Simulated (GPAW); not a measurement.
# Near-edge structure at the N K edge of wurtzite (AlN)₁₋ₓ(ScN)ₓ at x = 0.5

What does the N K edge look like in wurtzite (AlN)₁₋ₓ(ScN)ₓ at x = 0.5?

Main program and level: GPAW 26.7.0; X-ray absorption from dipole matrix elements to empty bands, plane-wave PAW PBE.

## (1) Set-up

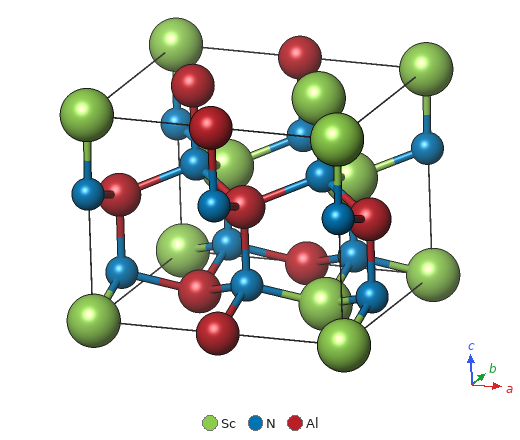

Start, viewed slightly off an axis; scandium green, nitrogen blue, aluminium red. Some periodic images of atoms are drawn too.

The cell holds 16 atoms: 4 Sc, 8 N and 4 Al. Cell: a = 6.602 Å, b = 5.718 Å, c = 5.281 Å, α = 90.0°, β = 90.0°, γ = 90.0°. 16-atom wurtzite cell, 4 of 8 Al sites taken by Sc at random, lattice constants typed for the ends and interpolated (Vegard).

As a file:

```xyz
16
Lattice="6.6020 0.0000 0.0000 0.0000 5.7175 0.0000 0.0000 0.0000 5.2810" Properties=species:S:1:pos:R:3 pbc="T T T"
Sc    0.0229    5.7160    0.0031
N     0.0068    1.8962    0.6457
Al    0.0095    1.8957    2.6371
N     6.5854    5.7148    3.2500
Al    1.6374    2.8716    0.0047
N     1.6365    4.7630    0.6231
Sc    1.6729    4.7537    2.6347
N     1.6609    2.8534    3.2803
Al    3.2898    0.0066    5.2633
N     3.2942    1.9176    0.6253
Al    3.2877    1.8879    2.6374
N     3.3141    5.7066    3.2696
Sc    4.9628    2.8624    0.0003
N     4.9617    4.7500    0.6370
Sc    4.9425    4.7460    2.6418
N     4.9762    2.8744    3.2814
```

## (2) Relaxation

Bond lengths around the absorber set the edge shape, so the atoms are relaxed before any spectrum.

relax.py reads:

```python
import numpy as np
from ase import Atoms
from ase.parallel import parprint, paropen
from gpaw import GPAW, PW, FermiDirac, Mixer, MixerDif, setup_paths
from ase.optimize import BFGS

atoms = Atoms('ScNAlNAlNScNAlNAlNScNScN',
    cell=[[6.602, 0, 0],
     [0, 5.7175, 0],
     [0, 0, 5.281]],
    scaled_positions=[[0.003465, 0.999741, 0.000594],
     [0.00103, 0.331642, 0.122264],
     [0.001434, 0.33156, 0.49935],
     [0.997483, 0.999529, 0.615413],
     [0.248012, 0.502242, 0.000882],
     [0.247875, 0.833055, 0.117988],
     [0.253398, 0.831435, 0.498894],
     [0.251568, 0.499071, 0.621159],
     [0.498303, 0.001162, 0.996654],
     [0.498972, 0.335383, 0.118397],
     [0.497982, 0.330191, 0.499408],
     [0.501979, 0.998088, 0.619132],
     [0.751706, 0.500643, 0.000062],
     [0.751548, 0.830781, 0.120615],
     [0.748633, 0.830085, 0.500237],
     [0.753744, 0.502735, 0.621357]],
    pbc=True)
atoms.calc = GPAW(legacy_gpaw=True, mode=PW(500, force_complex_dtype=True), xc='PBE', setups={},
    kpts={'size': (3, 3, 3), 'gamma': True}, occupations=FermiDirac(0.08),
    charge=0, mixer=Mixer(0.1, 5, 50), maxiter=150,
    convergence={'density': 0.0001, 'eigenstates': 1e-6}, txt='relax.txt')
steps = []
opt = BFGS(atoms, logfile='-')
opt.attach(lambda: steps.append([atoms.get_potential_energy(), float(np.linalg.norm(atoms.get_forces(), axis=1).max())]))
done = opt.run(fmax=0.05, steps=30)
out = dict(done=bool(done), steps=steps, frac=atoms.get_scaled_positions().tolist())
import json
with paropen('out.json', 'w') as f:
    json.dump(out, f)
```

Started as:

```bash
> OMP_NUM_THREADS=1 mpirun -n 4 gpaw python relax.py
```

Numbers of over 12 decimals in the logs are rounded to 6 here.

The log of the run:

```text
Input parameters:
  convergence: {density: 0.0001,
                eigenstates: 1e-06}
  kpts: {gamma: True,
         size: (3, 3, 3)}
  maxiter: 150
  mixer: {backend: pulay,
          beta: 0.1,
          method: separate,
          nmaxold: 5,
          weight: 50}
  mode: {ecut: 500.0,
         force_complex_dtype: True,
         name: pw}
  occupations: {fixmagmom: False,
                name: fermi-dirac,
[...]
Forces in eV/Ang:
[...]
14 Sc    0.02294   -0.02703    0.00326
 15 N    -0.02548   -0.00059    0.00741
Step     Time          Energy          fmax
BFGS:    0 03:33:29     -117.720954        3.350885
BFGS:    1 03:33:57     -118.524243        2.360990
BFGS:    2 03:34:30     -119.463215        0.783705
BFGS:    3 03:34:53     -119.514366        0.582483
[...]
BFGS:   11 03:37:42     -119.596755        0.062022
BFGS:   12 03:37:58     -119.597177        0.042245
[key lines of the parts left out:]
Converged after 7 iterations.
Dipole moment: (-10.774826, -7.885204, -7.863339) |e|*Ang
Free energy:   -119.597177
Fermi level: 7.04941
```

Wall time 5.8 min (4 MPI ranks of Intel Xeon at 2.70GHz, shared host); peak memory 0.32 GiB.

In 12 steps the energy fell by 1876 meV (energies extrapolated to zero smearing) and the largest force to 0.042 eV/Å. Atom 6 (N; the text counts from 1, the script from 0) is among those that moved most, by 0.20 Å.

## (3) Ground state of the crystal

A plain self-consistent run shows whether there is a gap, which decides the set-up of the core-hole run.

scf.py reads:

```python
import numpy as np
from ase import Atoms
from ase.parallel import parprint, paropen
from gpaw import GPAW, PW, FermiDirac, Mixer, MixerDif, setup_paths
from gpaw.test import gen
setup_paths.insert(0, '.')
gen('N', name='nch1s', xcname='PBE', corehole=(1, 0, 0), write_xml=True)
from gpaw.mpi import world
world.barrier()

atoms = Atoms('ScNAlNAlNScNAlNAlNScNScN',
    cell=[[6.602, 0, 0],
     [0, 5.7175, 0],
     [0, 0, 5.281]],
    scaled_positions=[[0.0093019, 0.0099646, 0.0028129],
     [0.0158124, 0.3547569, 0.1357525],
     [0.0054882, 0.3375787, 0.4990546],
     [0.003861, 0.0181311, 0.6012335],
     [0.2562156, 0.491856, 0.0017088],
     [0.2685005, 0.8153028, 0.0992098],
     [0.2560735, 0.8256659, 0.5038542],
     [0.2521039, 0.4767903, 0.6344016],
     [0.4948135, 0.0031904, 0.9982033],
     [0.4810835, 0.3149619, 0.1344991],
     [0.4938173, 0.3257794, 0.5018328],
     [0.4972429, 0.0188128, 0.6366815],
     [0.742877, 0.4946581, 0.0079445],
     [0.7376875, 0.8489715, 0.1006387],
     [0.745846, 0.8397317, 0.5030619],
     [0.7476151, 0.4801072, 0.5993334]],
    pbc=True)
atoms.calc = calc = GPAW(legacy_gpaw=True, mode=PW(500, force_complex_dtype=True), xc='PBE', setups={1: 'nch1s'},
    kpts={'size': (4, 5, 5), 'gamma': True}, occupations=FermiDirac(0.05),
    charge=0, mixer=Mixer(0.1, 5, 50), maxiter=150,
    convergence={'density': 0.0001, 'eigenstates': 1e-6}, txt='scf.txt')
energy = atoms.get_potential_energy() + calc.get_reference_energy()
ef = calc.get_fermi_level()
out = dict(energy=energy, fermi=ef, forces=atoms.get_forces().tolist())
parprint(f'all-electron energy {energy:.4f} eV, Fermi level {ef:.4f} eV')
ev = np.array([[calc.get_eigenvalues(k, s) for k in range(len(calc.get_ibz_k_points()))] for s in range(calc.get_number_of_spins())])
out['homo'], out['lumo'], out['counts'] = ev[ev < ef].max(), ev[ev > ef].min(), sorted(set((ev < ef).sum((0, 2)).tolist()))
out['filled'] = (ev[:, 0] < ef).sum(1).tolist()
import json
with paropen('out.json', 'w') as f:
    json.dump(out, f)
```

Started as:

```bash
> OMP_NUM_THREADS=1 mpirun -n 4 gpaw python scf.py
```

The log of the run:

```text
Input parameters:
  convergence: {density: 0.0001,
                eigenstates: 1e-06}
  kpts: {gamma: True,
         size: (4, 5, 5)}
  maxiter: 150
  mixer: {backend: pulay,
          beta: 0.1,
          method: separate,
          nmaxold: 5,
          weight: 50}
  mode: {ecut: 500.0,
         force_complex_dtype: True,
         name: pw}
  occupations: {fixmagmom: False,
                name: fermi-dirac,
                width: 0.05}
  setups: {1: nch1s}
  xc: PBE

Initialize ...

[... PAW data sets ...]

Reference energy: -121422.997668  # eV

Spin-paired calculation

[... convergence settings ...]
Symmetries present (total): 1
  [... symmetry matrices ...]

100 k-points: 4 x 5 x 5 Monkhorst-Pack grid + [1/8,0.000000,0.000000]
51 k-points in the irreducible part of the Brillouin zone
       k-points in crystal coordinates                weights
   0:     0.00000000    0.00000000    0.00000000          1/100
   1:     0.00000000    0.00000000    0.20000000          2/100
   2:     0.00000000    0.00000000    0.40000000          2/100
   3:     0.00000000    0.20000000   -0.40000000          2/100
   4:     0.00000000    0.20000000   -0.20000000          2/100
   5:     0.00000000    0.20000000    0.00000000          2/100
   6:     0.00000000    0.20000000    0.20000000          2/100
   7:     0.00000000    0.20000000    0.40000000          2/100
   8:     0.00000000    0.40000000   -0.40000000          2/100
   9:     0.00000000    0.40000000   -0.20000000          2/100
          ...
  50:     0.50000000    0.40000000    0.40000000          2/100

Wave functions: Plane wave expansion
  Cutoff energy: 500.000 eV
  Number of coefficients (min, max): 5029, 5096
  Pulay-stress correction: 0.000000 eV/Ang^3 (de/decut=0.000000)
  Using FFTW library
  Wavefunction extrapolation:
    Improved wavefunction reuse through dual PAW basis

Occupation numbers: Fermi-Dirac:
  width: 0.0500  # eV

Eigensolver
   Davidson(niter=2)

Densities:
  Coarse grid: 35*30*28 grid
  Fine grid: 70*60*56 grid
  Total Charge: 0.000000

Density mixing:
  Method: separate
  Backend: pulay
  Linear mixing parameter: 0.1
  old densities: 5
  Width of damping distribution: 1.1
  Damping of long wavelength oscillations: 50

[... Hamiltonian set-up ...]
Number of atoms: 16
Number of atomic orbitals: 100
Number of bands in calculation: 62
Number of valence electrons: 96
Bands to converge: occupied

... initialized

Initializing position-dependent things.

Density initialized from atomic densities
Creating initial wave functions:
  62 bands from LCAO basis set

Positions:
   0 Sc     0.061411    0.056973    0.014855    ( 0.0000,  0.0000,  0.0000)
   1 N      0.104393    2.028323    0.716909    ( 0.0000,  0.0000,  0.0000)
   2 Al     0.036233    1.930106    2.635507    ( 0.0000,  0.0000,  0.0000)
   3 N      0.025490    0.103665    3.175114    ( 0.0000,  0.0000,  0.0000)
   4 Al     1.691535    2.812187    0.009024    ( 0.0000,  0.0000,  0.0000)
   5 N      1.772640    4.661494    0.523927    ( 0.0000,  0.0000,  0.0000)
   6 Sc     1.690597    4.720745    2.660854    ( 0.0000,  0.0000,  0.0000)
[...]
13 N      4.870213    4.853995    0.531473    ( 0.0000,  0.0000,  0.0000)
  14 Sc     4.924075    4.801166    2.656670    ( 0.0000,  0.0000,  0.0000)
  15 N      4.935755    2.745013    3.165080    ( 0.0000,  0.0000,  0.0000)

Unit cell:
           periodic     x           y           z      points  spacing
  1. axis:    yes    6.602000    0.000000    0.000000    35     0.1886
  2. axis:    yes    0.000000    5.717500    0.000000    30     0.1906
  3. axis:    yes    0.000000    0.000000    5.281000    28     0.1886

  Lengths:   6.602000   5.717500   5.281000
  Angles:   90.000000  90.000000  90.000000

Effective grid spacing dv^(1/3) = 0.1893

iter:   1  -136.516227
iter:   2  -127.008927   +0.08  -0.72
iter:   3  -118.495226   +0.55  -0.82
iter:   4  -119.250770   -0.18  -1.29
iter:   5  -125.683587   -0.18  -1.27
iter:   6  -119.287888   -0.06  -1.06
iter:   7  -120.006539   -0.28  -2.07
iter:   8  -119.901460   -0.86  -1.69
[...]
iter:  13  -119.537462   -1.12  -1.77
iter:  14  -119.576265   -1.51  -2.36
iter:  15  -119.593124   -2.00  -2.47
iter:  16  -119.597666c  -2.43  -2.58
iter:  17  -119.600136c  -2.66  -2.94
iter:  18  -119.601581c  -2.97  -3.10
iter:  19  -119.601069c  -3.59  -3.01
iter:  20  -119.601453c  -3.94  -3.11
iter:  21  -119.601202c  -3.55  -3.02
iter:  22  -119.600953c  -4.50  -3.35
iter:  23  -119.600964c  -5.04  -3.55
iter:  24  -119.600992c  -4.68  -3.59
iter:  25  -119.600973c  -5.05  -3.80
iter:  26  -119.600964c  -5.96  -4.08c
iter:  27  -119.600964c  -6.23c -4.37c

Converged after 27 iterations.

Dipole moment: (-10.774833, -7.885282, -7.863137) |e|*Ang

Energy contributions relative to reference atoms: (reference = -121422.997668)

Kinetic:        +74.771512
Potential:      -68.901570
External:        +0.000000
XC:            -125.484768
Entropy (-ST):   -0.000000
Local:           +0.013863
SIC:             +0.000000
--------------------------
Free energy:   -119.600964
Extrapolated:  -119.600964

Showing only first 2 kpts
 Kpt  Band  Eigenvalues  Occupancy
  0    46      5.08037    2.00000
  0    47      5.21705    2.00000
  0    48      8.65121    0.00000
  0    49      8.87840    0.00000

  1    46      5.14322    2.00000
  1    47      5.23300    2.00000
  1    48      8.78746    0.00000
  1    49      9.06073    0.00000

Fermi level: 6.88149

Gap: 3.291 eV
Transition (v -> c):
  (s=0, k=48, n=47, [0.50, 0.40, 0.00]) -> (s=0, k=0, n=48, [0.00, 0.00, 0.00])
Direct/indirect transitions are different
Direct gap: 3.398 eV
Transition at: (s=0, k=48, n=47, [0.50, 0.40, 0.00])

Forces in eV/Ang:
  0 Sc    0.02948    0.00249    0.00714
  1 N    -0.00526    0.00452    0.00489
  2 Al   -0.01428    0.00689   -0.00150
  3 N     0.00292   -0.01672    0.00689
  4 Al   -0.02880   -0.01902    0.00541
  5 N     0.01530   -0.01051   -0.00628
  6 Sc   -0.00332    0.01515    0.04230
[...]
13 N     0.02548    0.00786    0.00126
 14 Sc    0.02153   -0.02753    0.00429
 15 N    -0.02724   -0.00368    0.00804
Scalar-relativistic atomic PBE calculation for N (Nitrogen, Z=7)
Core hole in 1s state (1s occupation: 2.0)
300 radial gridpoints.
|------------------------------------------------|
|------------------------------------------------|
[... the atom generator's iteration count ...]

Energy contributions:
-------------------------
Kinetic:      +54.339986
XC:            -6.566540
Potential:   -102.225710
-------------------------
Total:        -54.452265

state      eigenvalue         ekin         rmax
-----------------------------------------------
1s^2.0 :   -14.137683    22.057244        0.148
2s^2.0 :    -0.682897     2.376541        1.013
2p^3.0 :    -0.260504     1.824138        0.974
-----------------------------------------------
(units: Bohr and Hartree)

Generating PAW setup
Kinetic energy of the core from tauc = 44.141722
Cutoffs:
rc(s)=1.140
rc(p)=1.000
rc(d)=1.090
rc(vbar)=1.120
rc(comp)=1.090
rc(nct)=1.140

Kinetic energy of the core states: 44.114489
Charge: 0.0
Core electrons: 2.0
Valence electrons: 5.0
Pseudo-core charge: 0.012446
Shape function alpha=8.417
Pseudo-electron charge 5.019651
state    eigenvalue         norm
--------------------------------
2s(2) :    -0.682897     1.073459
*s    :     0.317103
2p(3) :    -0.260504     0.953429
*p    :     0.739496
*d    :     0.000000
--------------------------------

Diagonalizing with gridspacing h=0.050

state   all-electron     PAW
-------------------------------
2s:      -0.682897    -0.683965
2p:      -0.260504    -0.262602
*d:                    0.047814
*f:                    0.075943
-------------------------------
all-electron energy -121542.5986 eV, Fermi level 6.8815 eV
```

Wall time 3.6 min (4 MPI ranks); peak memory 0.4 GiB; 14 min of CPU time.

The mesh shows a gap of 3.29 eV. The excited electron is kept all the same, so that all members of the series, with or without a gap, are treated alike.

## (4) Reference energy of the cell

The photon energy needs a difference of total energies, so the cell and mesh of the coming hole run are first run without a hole.

scf.py, as its differences from that of step 3:

```diff
@@ -32,3 +32,3 @@
 atoms.calc = calc = GPAW(legacy_gpaw=True, mode=PW(500, force_complex_dtype=True), xc='PBE', setups={1: 'nch1s'},
-    kpts={'size': (4, 5, 5), 'gamma': True}, occupations=FermiDirac(0.05),
+    kpts={'size': (3, 3, 3), 'gamma': True}, occupations=FermiDirac(0.02),
     charge=0, mixer=Mixer(0.1, 5, 50), maxiter=150,
```

The log of the run:

```text
Input parameters:
  convergence: {density: 0.0001,
                eigenstates: 1e-06}
  kpts: {gamma: True,
         size: (3, 3, 3)}
  maxiter: 150
  mixer: {backend: pulay,
          beta: 0.1,
          method: separate,
          nmaxold: 5,
          weight: 50}
  mode: {ecut: 500.0,
         force_complex_dtype: True,
         name: pw}
  occupations: {fixmagmom: False,
                name: fermi-dirac,
[...]
2s(2) :    -0.682897     1.073459
*s    :     0.317103
2p(3) :    -0.260504     0.953429
*p    :     0.739496
*d    :     0.000000
--------------------------------

Diagonalizing with gridspacing h=0.050

state   all-electron     PAW
-------------------------------
2s:      -0.682897    -0.683965
2p:      -0.260504    -0.262602
*d:                    0.047814
*f:                    0.075943
-------------------------------
all-electron energy -121542.5948 eV, Fermi level 6.1909 eV
[key lines of the parts left out:]
Converged after 26 iterations.
Dipole moment: (-10.775122, -7.886047, -7.862741) |e|*Ang
Free energy:   -119.597084
Fermi level: 6.19087
```

It took 64 s on 4 MPI ranks; peak memory 0.31 GiB.

Reference energy: -121542.595 eV with the cores included.

(Continued in part 2 of 3.)

[Banner, clock and machine lines of the logs are left out without a mark of their own.]

[Logs are printed without paths, hosts, clocks, repeated set-up lines and the standing remarks that a program may print on its own settings, such as how far it seeks lower states.]

[Hosts, paths, dates, database ids (printed as entryN), source tags and the programs' standing remarks are cut or masked in the printed files.]

[Lists of maxima count a maximum above −3 eV only where it reaches 4 % of the highest in the window and stands out from its surroundings by 2 % of it (1.5 % where it reaches 55 %); shoulders and weaker maxima are passed over, and of the rest the first, up to two pre-edge ones and the few strongest are named.]
